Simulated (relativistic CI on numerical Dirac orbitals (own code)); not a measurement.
```
atom Ag  Z=47  charge=2  electrons=45
nucleus A=107  rms_radius_fm=4.5454
hamiltonian dirac-coulomb  breit=on  qed=on  c_scale=1
orbitals kli  potential=per-configuration
slater_scale 0.7
correlation none
mixing on
configurations
  [Kr] 4d9
  [Ne] 3s2 3p5 3d10 4s2 4p6 4d10
end
absorption M2,3 T=10 lorentz=1.2 gauss=0.4
crystal_field D3d 10Dq=15200 Dsigma=-170 Dtau=270
```

Multiplet model: relativistic Dirac–Coulomb–Breit theory, one configuration a step, Slater integrals scaled by 0.7, 10 K, Voigt broadening (Lorentzian 1.2 eV, Gaussian 0.4 eV full widths), computed with a radial Dirac CI code.

The M₂,₃ X-ray absorption spectrum that results:

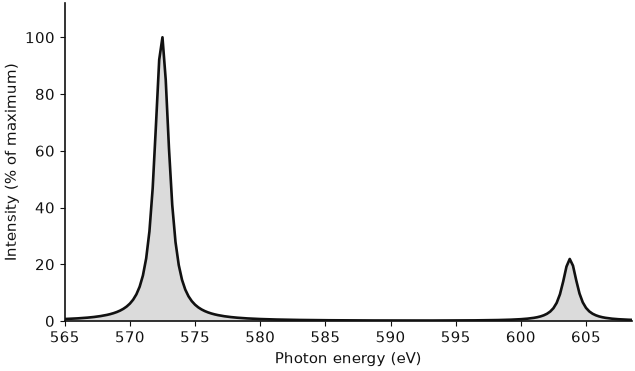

The main maxima lie at 572.5 eV (100) and 603.8 eV (22), heights in % of the largest; the centroid is at 578.0 eV. The lower edge holds 0.82 of the intensity (branching ratio, edges parted at 588 eV), and the core spin-orbit splitting of the orbitals is 31.5 eV. The ground state has S = 0.50.

Limits of the model: free-ion energies, so absolute edge positions are off by a few eV from solids.
